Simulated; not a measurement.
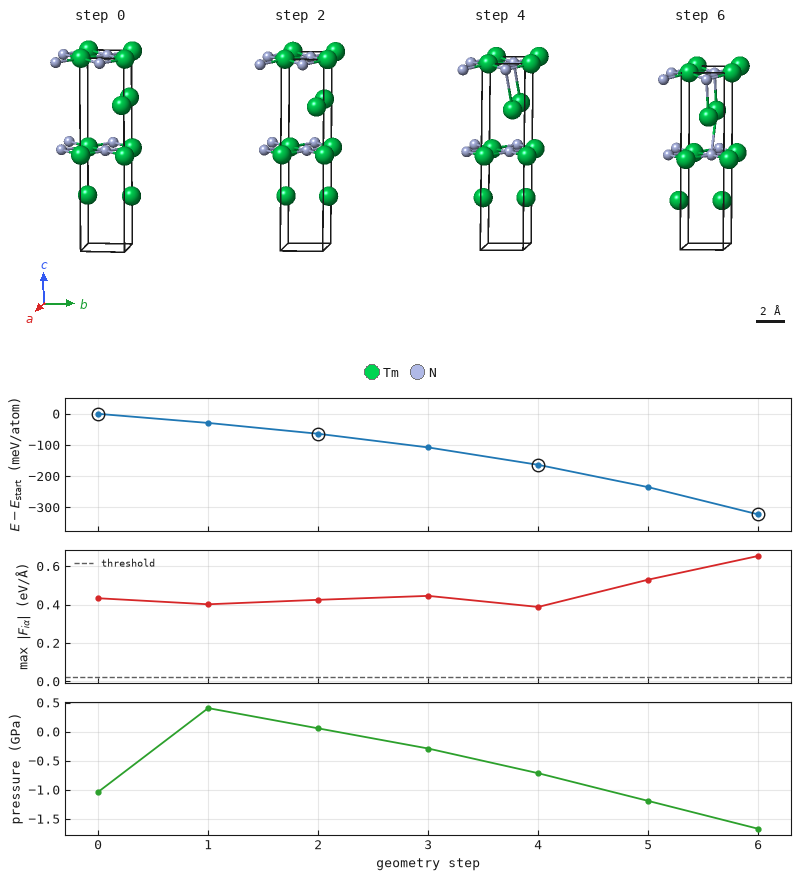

Frames of a relaxation of solid Tm₂N (a generated structure, set up in P1) (coarse preliminary run), marked on the history of the run. A ball-and-stick model of the cell of the calculation, reduced to other axes, seen slightly off an axis. Lengths and directions refer to the drawn axes.

Method: DFT PBE, scalar-relativistic, plane waves, PAW; 4f electrons in the core of a trivalent norm-conserving potential. Set-up: plane-wave cutoff 690 eV; k-point mesh 6 × 6 × 2; occupations gaussian; smearing width 0.2 eV; no spin polarisation; cell and atoms relaxed; force threshold 0.025 eV/Å; at most 60 steps.

Q: Describe the path.

A: The run was cut off at its time limit before the relaxation converged, so the last structure is only a point on the way. The atom that moves furthest relative to the cell is a Tm atom (1.10 Å along [2 −3 0]). By element the largest moves are Tm 1.10 Å, N 0.64 Å. The drawn cell changes as follows: a 3.202 → 3.241 Å (+1.2 %), b 3.306 → 3.234 Å (−2.2 %), c 14.644 → 13.556 Å (−7.4 %), α 89.1° → 87.0°, β 88.7° → 84.3°, γ 89.6° → 90.2°; the volume changes by −8.9 %. Among the contacts that change: N–Tm 4.347 → 3.326 Å, N–Tm 4.012 → 3.009 Å, Tm–Tm 3.492 → 3.712 Å, N–Tm 2.415 → 2.290 Å. New near contacts form, among them: N–Tm (4.01 → 3.01 Å). Among the angles between lasting bonds that change: N–Tm–N 178.1° → 166.3°, Tm–N–Tm 178.1° → 166.3°, N–Tm–N 174.4° → 166.3°. The space group stays P1 (No. 1). After 6 geometry steps the energy has fallen by 323 meV per atom. Largest force component: 0.43 eV/Å at the start, 0.65 eV/Å at the end. The pressure goes from −1.04 to −1.67 GPa. The run took 9.6 min on 1 thread of AMD EPYC (Zen 3), on a shared host, peak memory 0.63 GiB. From step 0 to 2: a Tm atom moves most (0.37 Å), volume −2.5 %, energy −63.9 meV per atom. From step 2 to 4: a Tm atom moves most (0.38 Å), volume −2.3 %, energy −99.6 meV per atom. From step 4 to 6: a Tm atom moves most (0.39 Å), volume −4.4 %, energy −159 meV per atom.

| step | E − E(0), meV/atom | largest force component, eV/Å | pressure, GPa | volume, Å³/atom |
| --- | --- | --- | --- | --- |
| 0 | 0.00 | 0.4331 | -1.04 | 25.830 |
| 1 | -29.18 | 0.4016 | 0.41 | 25.290 |
| 2 | -63.91 | 0.4249 | 0.06 | 25.173 |
| 3 | -107.70 | 0.4454 | -0.29 | 24.944 |
| 4 | -163.49 | 0.3878 | -0.71 | 24.606 |
| 5 | -235.11 | 0.5298 | -1.19 | 24.123 |
| 6 | -322.50 | 0.6532 | -1.67 | 23.529 |

Limits of the set-up: without a dispersion correction the spacing of layers or molecules that only dispersion holds together is unreliable.
